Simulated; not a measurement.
## Electronic structure of C₃H₆Li (charge +1) in real space

The calculation's input:

```
crystal:
  periodic: [false, false, false]
  atoms:
    - symbol: C
      position_ang: [-0.084273, 0.698216, 0.384168]
    - symbol: C
      position_ang: [-0.436197, 1.000828, -0.887050]
    - symbol: C
      position_ang: [0.918743, -0.327266, 0.793229]
    - symbol: Li
      position_ang: [-2.139277, -0.388371, -0.828662]
    - symbol: H
      position_ang: [-0.536240, 1.282863, 1.198619]
    - symbol: H
      position_ang: [-1.076041, 1.867342, -1.101788]
    - symbol: H
      position_ang: [1.770101, 0.186504, 1.274312]
    - symbol: H
      position_ang: [0.514912, -1.008125, 1.561189]
    - symbol: H
      position_ang: [0.068075, 0.525211, -1.740632]
    - symbol: H
      position_ang: [1.305697, -0.909562, -0.055744]
basis:
  gaussian: {orbitals: def2-TZVPD}
total_charge: 1
hamiltonian: {xc: {name: PBE0}}
output: {forces: true, orbitals: {seedname: orbitals}}
```

Launched as:

```sh
dft run input.yaml --threads 1 --pin off --max-ram 2610MiB --events-out events.jsonl --progress --plain --runs-dir runs
```

Geometry: B3LYP-D3(BJ)/def2-SVP.

The calculation used isolated molecule in a Gaussian basis; Kohn-Sham density functional theory, functional PBE0.

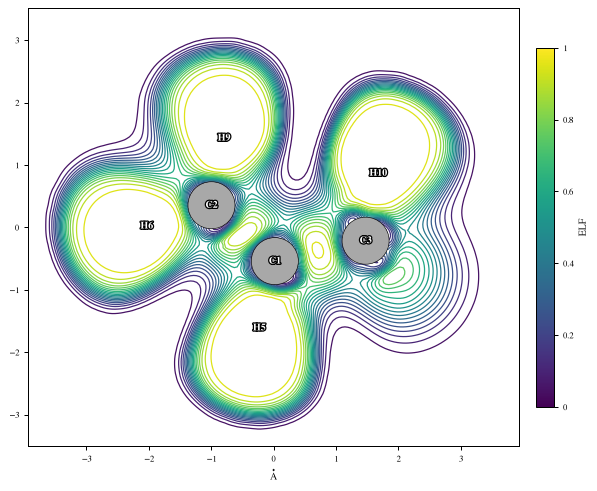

Figure 1. Electron localisation function on the plane of atoms C2, C1 and H5. Grey discs cover the atomic cores.

Q: What do the fields say about this system?

A:
- The plane passes through C and H nuclei.
- C–C (1.35 Å): the ELF peaks at about 0.95 between the atoms; localised, covalent bonding.
- C–H (1.10 Å): the ELF climbs to about 1 towards the hydrogen, as it does in any bond to H: an ordinary covalent bond to hydrogen.
- C–C (1.49 Å): the ELF peaks at about 0.95 between the atoms, as expected for a shared electron pair.

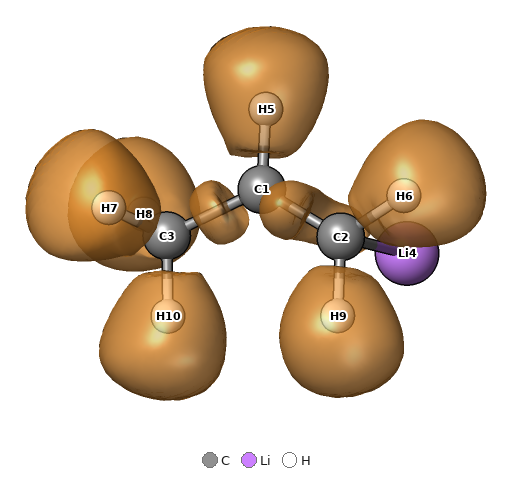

Figure 2. Isosurface of the ELF at 0.8 (orange), seen at a tilt. Core shells and regions of very low density are left out.

Q: What do the ELF domains correspond to?

A: The ELF exceeds this value in two regions between bonded C–C atoms (shared pairs) and six regions around hydrogen nuclei. Along the contacts the grid gives the following. C–Li (2.20 Å): the ELF peaks at about 0.80 in the valence shell of C, 1.0 Å from its nucleus, and is about 0.75 at the midpoint.

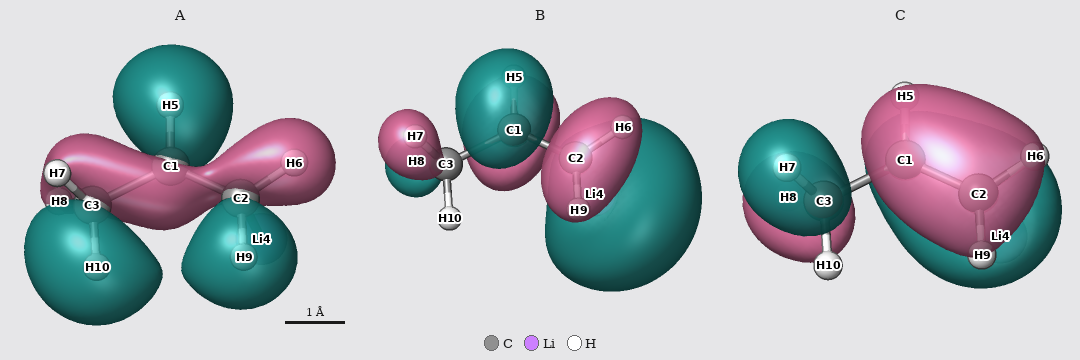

Figure 3. Three frontier orbitals at ±0.08 Å⁻³ᐟ² (teal and pink are the two phases), in no order.

Q: Order the three orbitals by energy and name them.

A: A is the HOMO−1 (−14.65 eV). Its weight (Hirshfeld) is mainly on C1 (about 25 %), C3 (about 20 %), H5 (about 15 %), H10 (about 15 %), C2 (about 10 %) and H9 (about 5 %). C is the HOMO (−12.99 eV). Its weight (Hirshfeld) is mainly on C2 (about 40 %), C1 (about 25 %) and C3 (about 10 %); π-bonding across C2–C1. B is the LUMO (−5.67 eV). It lies mainly on C1 (about 30 %), Li4 (about 25 %) and C2 (about 25 %).

Q: What is the HOMO–LUMO gap?

A: 7.32 eV between the orbital energies.

Cost: the run behind this (10 atoms in its input) took 6.3 s on one thread of Arm Neoverse V1. The host was shared with other jobs. The program was a development build.
